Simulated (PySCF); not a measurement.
# C6H10O2SSi: what the fields show

Input

```
{"job": {"kind": "nmr", "xc": "PBE0", "basis": "pcSseg-1"}, "charge": 0, "multiplicity": 1}
C      2.029448     2.014118     0.328674
C      2.221573     0.819822     1.265957
C      1.266573    -0.230962     0.981492
C      0.462792    -1.099228     0.747170
Si    -0.786990    -2.371582     0.264751
O     -2.168836    -2.263367     1.085616
S     -1.082394    -2.007596    -1.872487
C     -1.088177    -0.179987    -1.937697
C     -2.295670     0.448750    -1.326359
O     -2.923939     0.020061    -0.397199
H      2.761888     2.785835     0.553711
H      2.155332     1.710509    -0.708970
H      1.033358     2.436202     0.448146
H      2.096284     1.138245     2.305025
H      3.231692     0.415351     1.152224
H     -0.342604    -3.744028     0.355171
H     -2.792234    -1.561969     0.871453
H     -0.993046     0.099552    -2.985593
H     -0.208829     0.174619    -1.390263
H     -2.581369     1.406334    -1.805063
```

Command:

```sh
OMP_NUM_THREADS=1 python probes_run.py task.json out
```

Geometry: GFN2-xTB.

These are results of PBE0/pcSseg-1, SCF density, gas phase, non-relativistic (PySCF), not measurements.

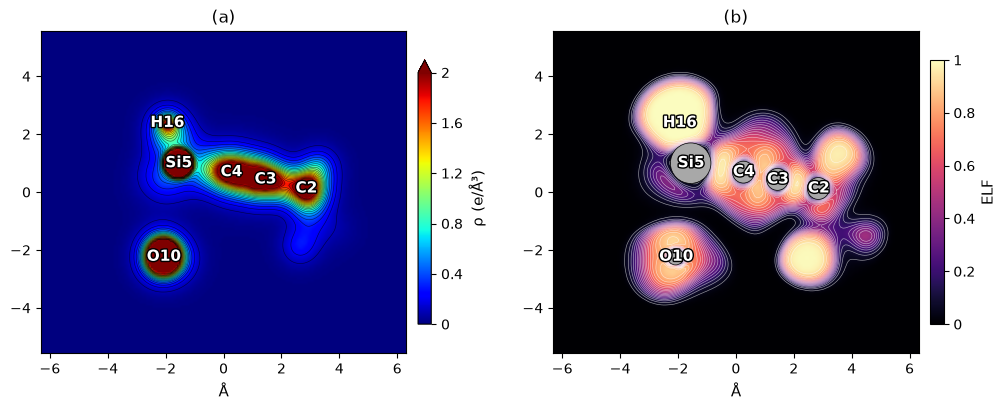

Figure 1. (a) total electron density; (b) electron localisation function on the plane of atoms C4, Si5 and H16. Grey discs cover the atomic cores in the ELF map.

What do the fields say about this system?

Answer. The section cuts through C, Si, O and H sites. C–C (1.21 Å): the density is about 2.7 e/Å³ at the midpoint; the ELF peaks at about 0.85 between the atoms: a short, multiple covalent bond. C–Si (1.85 Å): ρ is about 0.94 e/Å³ halfway; the ELF peaks at about 0.95 between the atoms: localised, covalent bonding. The ELF also peaks beside O10, away from the bonds: lone-pair regions.

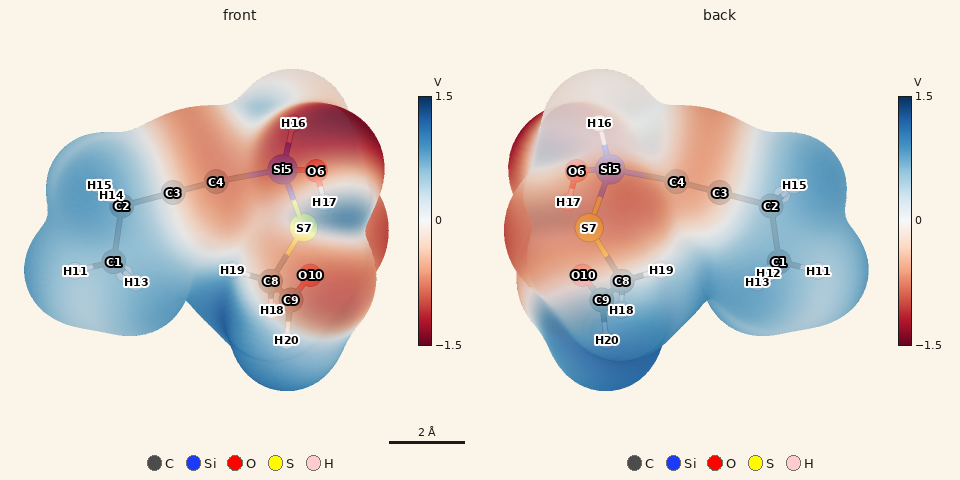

Figure 2. The molecular electrostatic potential painted on the density surface at 0.001 e/bohr³, seen from the front and from behind; the colour scale runs from red (negative) to blue (positive).

Where is the surface potential most negative and most positive?

Answer. The most negative region (about −1.4 V) lies over O6, the most positive (about +1.2 V) over C8, C9, H18 and H20. O6 is a likely acceptor of a hydrogen bond.

What dipole moment does the calculation give?

Answer. Its dipole moment is 4.93 D.

Timing: the PBE0/pcSseg-1 NMR shielding run behind this (20 atoms in its input) needed 3.4 min on one thread of Intel Xeon at 2.5 GHz, with a peak memory of 1.1 GiB. The host was shared with other jobs.
